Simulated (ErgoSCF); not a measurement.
**CF (SMILES [C]F) at 6 levels**

Wanted: a comparison of 6 runs (UHF/STO-3G, UHF/6-311G**, UPBE/STO-3G, UB3LYP/6-31G*, UPBE/def2-SVP, UPBE0/def2-SVP) of CF. 

Program for the calculation: ErgoSCF 3.8.

8 further runs of the same task are left out: 5 that didn't finish, 3 set aside as unsound or not needed.

## 1. Starting point

The species is CF (2 atoms), meant as a doublet with charge 0. As SMILES, `[C]F`. The shape is that of a GFN2-xTB optimisation.

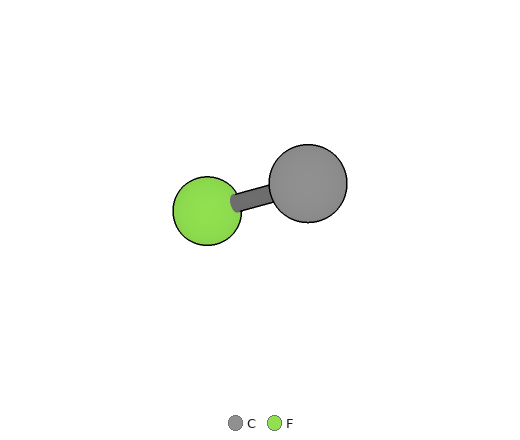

The structure, seen from a chosen angle (carbon grey, fluorine green).

## 2. A single-point energy at UHF/STO-3G (run 1)

File run.inp:

```
set_nthreads(1)
molecule_inline Angstrom
C      0.000000     0.000000     0.000000
F      0.000000     0.000000     1.274400
EOF
basis = "STO-3G"
scf.use_diagonalization = 1
spin_polarization = 1
scf.output_mulliken_pop = 1
scf.max_number_of_iterations = 120
tmpdir = "."
run "HF"
```

The basis set STO-3G is read from a file made from the Basis Set Exchange's data (not shown).

Started as:

```sh
ergo run.inp
```

Output:

```text
[...]
INSC SCF_general constructor, number of basis functions: 10
[...]
INSC Energy   1 =       -118.27956620899
[...]
INDE E_LUMO =          0.28861312065
[...]
INSC Energy  13 =       -135.30435503282  ( diff     -0.000000000000512 )
[...]
RESC CONVERGED after  13 iterations.
RESC FINAL ENERGY:       -135.30435503282
RESC FINAL <S2> =          0.75331487547
[...]
INSC SCF: dipole_moment_x [atomic units] =      -0.00000000
INSC SCF: dipole_moment_y [atomic units] =      -0.00000000
INSC SCF: dipole_moment_z [atomic units] =       0.27015210
[...]
```

Run time: 0.5 s. Hardware: 1 thread of Arm Neoverse V2, shared host; peak memory 0.26 GiB.

## 3. A single-point energy at UHF/6-311G(d,p) (run 2)

File job.ego:

```
# CF, HF
set_nthreads("env")
molecule_inline Angstrom
C  0.000000 0.000000 0.000000
F  0.000000 0.000000 1.274400
EOF
scf.max_number_of_iterations = 120
spin_polarization = 1
tmpdir = "."
charge = 0
scf.output_mulliken_pop = 1
scf.use_diagonalization = 1
basis = "6-311G**"
run "HF"
```

The basis set 6-311G** is read from a file made from the Basis Set Exchange's data (not shown).

Started as:

```sh
ergo job.ego
```

Output:

```text
[...]
INSC SCF_general constructor, number of basis functions: 36
[...]
INSC Energy   1 =        -67.82151741240
[...]
INDE E_LUMO =          0.09776987804
[...]
INSC Energy  15 =       -137.20739361042  ( diff     -0.000000000002302 )
[...]
RESC CONVERGED after  15 iterations.
RESC FINAL ENERGY:       -137.20739361042
RESC FINAL <S2> =          0.75956578094
[...]
INSC SCF: dipole_moment_x [atomic units] =       0.00000000
INSC SCF: dipole_moment_y [atomic units] =      -0.00000000
INSC SCF: dipole_moment_z [atomic units] =       0.12915691
[...]
```

Wall time 2 s (1 thread of Arm Neoverse V2, shared host); peak memory 0.26 GiB.

Runs 3 to 5 aren't shown in full; the table further down has their settings and results.

## 4. The energy at UPBE0/def2-SVP (run 6)

File molecule.xyz:

```xyz
2

C      0.000000     0.000000     0.000000
F      0.000000     0.000000     1.274400
```

File ergo.in:

```
set_nthreads(1)
molecule "molecule.xyz"
basis = "def2-SVP"
XC.sparse_mode = 0
tmpdir = "."
XC.radint = 1e-11
XC.angint = 41
scf.max_number_of_iterations = 120
scf.use_diagonalization = 1
spin_polarization = 1
scf.output_mulliken_pop = 1
run "PBE0"
```

The basis set def2-SVP is read from a file made from the Basis Set Exchange's data (not shown).

Started as:

```sh
ergo < ergo.in
```

Output:

```text
[...]
INDF Weighted mixed functional:
[...]
INSC Energy   1 =        -65.01754820875
[...]
INDE E_LUMO =         -0.07859243864
[...]
INSC Energy  16 =       -137.52753573492  ( diff     -0.000000000002046 )
[...]
RESC CONVERGED after  16 iterations.
RESC FINAL ENERGY:       -137.52753573492
RESC FINAL <S2> =          0.75324722997
[...]
INSC SCF: dipole_moment_x [atomic units] =       0.00000000
INSC SCF: dipole_moment_y [atomic units] =       0.00000000
INSC SCF: dipole_moment_z [atomic units] =       0.32330209
[...]
```

It took 2.5 s on 1 thread of Arm Neoverse V2, shared host; peak memory 0.26 GiB.

## 5. Overview of the runs

```csv
run,level,integration grid,radint,energy (Eh),dipole moment (D),⟨S²⟩,wall time
1,UHF/STO-3G,–,–,-135.304355,0.69,0.753,0.5 s
2,UHF/6-311G**,–,–,-137.207394,0.33,0.760,2 s
3,UPBE/STO-3G,Turbo,1e-11,-135.715500,1.35,0.751,1.1 s
4,UB3LYP/6-31G* (spherical functions),Turbo,1e-11,-137.774202,0.79,0.753,2.4 s
5,UPBE/def2-SVP,Turbo,1e-11,-137.527832,1.01,0.752,2.7 s
6,UPBE0/def2-SVP,Turbo,1e-11,-137.527536,0.82,0.753,2.5 s
```

## 6. Results

```
            quantity          value
 run 6: total energy  -137.52754 Eh
run 6: dipole moment         0.82 D
         run 6: ⟨S²⟩          0.753
```

The dipole moment (its size) runs from 0.33 D (UHF/6-311G**) to 1.35 D (UPBE/STO-3G). The two ends differ in method and basis. Totals of different functionals can't be ranked against each other. In runs 1, 3 the basis is minimal, so the values are rough. All runs together took 11 s, the longest 2.7 s.
